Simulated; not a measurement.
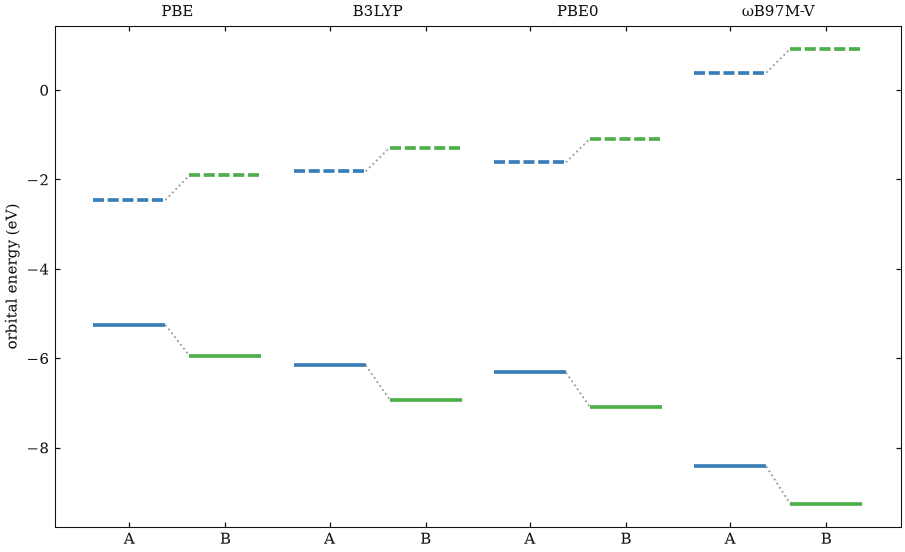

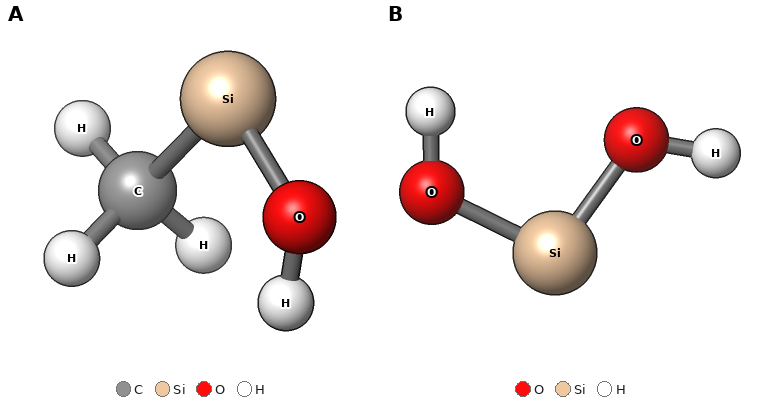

One change: A, CH₄OSi (SMILES C[Si]O), becomes B, SiH₂O₂ (SMILES O[Si]O). CH₃ on Si is replaced by OH. HOMO (solid) and LUMO (dashed) computed in def2-TZVPP at PBE0-D4/def2-TZVP geometries, both minima by their frequencies, gas phase. Empty levels above zero depend strongly on the basis.

### What does the change do to HOMO and LUMO?

PBE: the HOMO falls by 0.69 eV, the LUMO rises by 0.56 eV, and the separation goes from 2.79 to 4.04 eV. B3LYP: the HOMO falls by 0.77 eV, the LUMO rises by 0.53 eV, and the separation goes from 4.34 to 5.63 eV. PBE0: the HOMO falls by 0.77 eV, the LUMO rises by 0.53 eV, and the separation goes from 4.70 to 6.01 eV. ωB97M-V: the HOMO falls by 0.84 eV, the LUMO rises by 0.53 eV, and the separation goes from 8.81 to 10.18 eV.

### Do the functionals agree on the effect?

They agree on the direction for both levels; the HOMO shift lies between −0.84 and −0.69 eV and the LUMO shift between 0.53 and 0.56 eV, while the separations themselves differ by up to 6.1 eV between functionals.
